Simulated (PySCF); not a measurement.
# NMR shielding calculation, with input and output: C10H13N3

The run: NMR shielding calculation of C10H13N3. Method and program: GIAO BHandHLYP/6-31G* NMR shielding, non-relativistic, gas phase (PySCF 2.14.0).

The geometry comes from this level: GFN2-xTB. Figures and captions count atoms from 1; the log counts them from 0 in places.

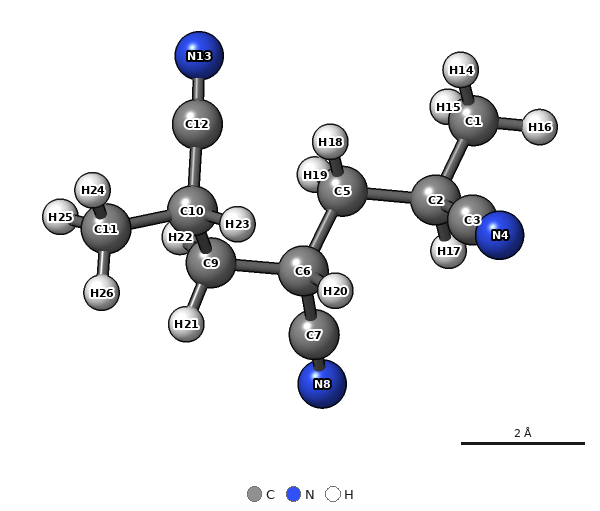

*The structure (ball-and-stick view, seen at a tilt; atoms are numbered from 1 in the order of the input).*

Input file
```
{"job": {"xc": "BHandHLYP", "basis": "6-31G*", "kind": "nmr", "pop": false}, "charge": 0, "multiplicity": 1}
C     -3.334572    -0.807266     0.773739
C     -2.399430    -0.024103    -0.151949
C     -2.470195     1.384447     0.166292
N     -2.492922     2.496438     0.430715
C     -0.944017    -0.498314    -0.005513
C      0.003464     0.257902    -0.950454
C     -0.365177    -0.033059    -2.319476
N     -0.655078    -0.286172    -3.395507
C      1.484405    -0.110938    -0.758853
C      2.085741     0.423800     0.552693
C      3.616953     0.467694     0.476416
C      1.713870    -0.414577     1.670198
N      1.451184    -1.093685     2.551797
H     -3.019743    -0.699065     1.809755
H     -3.315157    -1.862470     0.511902
H     -4.355526    -0.443762     0.681560
H     -2.722378    -0.148367    -1.194034
H     -0.623506    -0.346805     1.026962
H     -0.896660    -1.568953    -0.219571
H     -0.121955     1.339195    -0.798780
H      2.053673     0.316190    -1.588956
H      1.599358    -1.197336    -0.801465
H      1.705242     1.434972     0.746989
H      4.035441     0.814933     1.418443
H      4.014919    -0.523079     0.267269
H      3.931018     1.144993    -0.314369
```

The first line tells a small driver script what to run in PySCF; the rest is the geometry in Å.

Command:
```bash
OMP_NUM_THREADS=1 python <driver script> task.json out
```

What the program printed
```
coarse grid: 22112 points
cycle   1  E = -552.6570574663  dE =  2.201e+00  |g| = 7.760e-01  |ddm| = 5.015e+00
cycle   2  E = -552.4446850259  dE =  2.124e-01  |g| = 1.309e+00  |ddm| = 1.882e+00
cycle   3  E = -552.8204690114  dE = -3.758e-01  |g| = 6.292e-02  |ddm| = 1.156e+00
cycle   4  E = -552.8213570315  dE = -8.880e-04  |g| = 4.291e-02  |ddm| = 1.175e-01
cycle   5  E = -552.8217990777  dE = -4.420e-04  |g| = 9.665e-03  |ddm| = 4.446e-02
cycle   6  E = -552.8218144441  dE = -1.537e-05  |g| = 5.433e-03  |ddm| = 1.164e-02
cycle   7  E = -552.8218207474  dE = -6.303e-06  |g| = 1.192e-03  |ddm| = 5.145e-03
final grid: 214896 points
cycle   8  E = -552.7603705782  dE = -2.518e-05  |g| = 4.110e-03  |ddm| = 2.290e-02
cycle   9  E = -552.7603704109  dE =  1.673e-07  |g| = 4.540e-03  |ddm| = 8.001e-03
cycle  10  E = -552.7603750695  dE = -4.659e-06  |g| = 1.156e-03  |ddm| = 4.427e-03
cycle  11  E = -552.7603753551  dE = -2.856e-07  |g| = 2.590e-04  |ddm| = 1.035e-03
cycle  12  E = -552.7603753698  dE = -1.469e-08  |g| = 7.160e-05  |ddm| = 3.040e-04
cycle  13  E = -552.7603753710  dE = -1.203e-09  |g| = 3.936e-05  |ddm| = 9.293e-05
cycle  14  E = -552.7603753714  dE = -3.770e-10  |g| = 9.590e-06  |ddm| = 3.952e-05
```

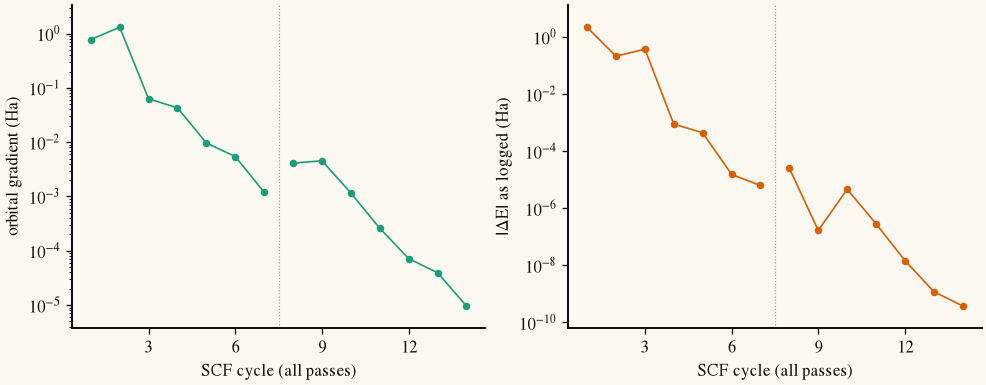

*Convergence of the self-consistent field: orbital gradient and size of the energy change against the SCF cycle. The dotted line marks the change from a coarse to the final integration grid.*

The first 7 cycles use a coarse grid, the final grid takes over at cycle 8, and the field converges after 14 cycles in all.

```
converged SCF energy = -552.7603753714

GIAO shielding tensors (ppm)
atom      isotropic    diamagn.    paramagn.     s11        s22        s33       span
  0 C      176.774     244.016     -67.243    163.945    170.788    195.588     31.643
  1 C      173.831     245.939     -72.108    162.300    177.551    181.641     19.341
  2 C       83.722     261.101    -177.379    -25.030    -19.075    295.271    320.302
  3 N        2.743     344.717    -341.975   -145.278   -141.413    294.920    440.198
  4 C      159.484     251.056     -91.572    142.926    159.881    175.646     32.720
  5 C      167.410     248.953     -81.543    156.312    166.590    179.329     23.018
  6 C       84.930     261.040    -176.111    -24.524    -17.305    296.619    321.143
  7 N        1.558     344.538    -342.980   -146.237   -143.100    294.011    440.248
  8 C      158.696     245.998     -87.301    142.143    155.850    178.096     35.952
  9 C      173.215     246.931     -73.716    167.962    170.292    181.390     13.428
 10 C      174.974     241.799     -66.825    157.402    172.727    194.794     37.392
 11 C       81.942     259.731    -177.789    -30.794    -18.722    295.344    326.138
 12 N        0.592     344.818    -344.227   -142.117   -139.753    283.645    425.762
 13 H       31.127      29.364       1.763     27.165     30.033     36.183      9.019
 14 H       31.336      29.113       2.223     26.700     29.547     37.761     11.062
 15 H       30.922      26.802       4.120     26.288     28.565     37.912     11.624
 16 H       29.709      30.459      -0.750     25.835     29.312     33.979      8.143
 17 H       29.719      37.702      -7.983     22.754     30.946     35.457     12.703
 18 H       30.863      35.596      -4.733     26.584     31.705     34.300      7.717
 19 H       29.696      34.828      -5.132     26.851     29.595     32.642      5.791
 20 H       30.560      32.575      -2.015     24.352     32.494     34.835     10.483
 21 H       30.488      33.057      -2.569     27.299     30.995     33.170      5.872
 22 H       30.267      32.461      -2.195     26.606     30.273     33.921      7.315
 23 H       30.984      26.327       4.657     26.352     28.838     37.764     11.412
 24 H       31.150      27.308       3.842     27.451     29.574     36.425      8.974
 25 H       31.353      28.029       3.324     26.686     29.621     37.752     11.066
```

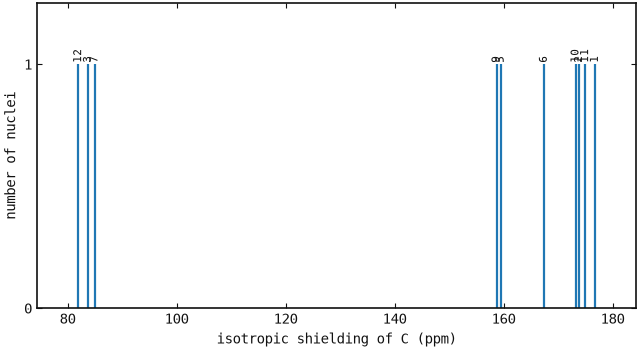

*Isotropic shieldings of the carbon nuclei in this fixed geometry, labelled by atom number; shielding grows to the right, so chemical shift grows to the left.*

The least shielded is C12 (81.9 ppm), the most shielded C1 (176.8 ppm).

Summary

```tsv
quantity	value
outcome	converged
total energy	−552.760375 hartree
HOMO	−10.41 eV
LUMO	1.69 eV
dipole moment	2.49 D
isotropic shielding, C	81.9 to 176.8 ppm
isotropic shielding, N	0.6 to 2.7 ppm
isotropic shielding, H	29.7 to 31.4 ppm
hardware	1 CPU thread, shared host
wall time	50 s
peak memory	1.2 GiB
```

Hardware used: one thread of Arm Neoverse V2. The machine was shared with other jobs.
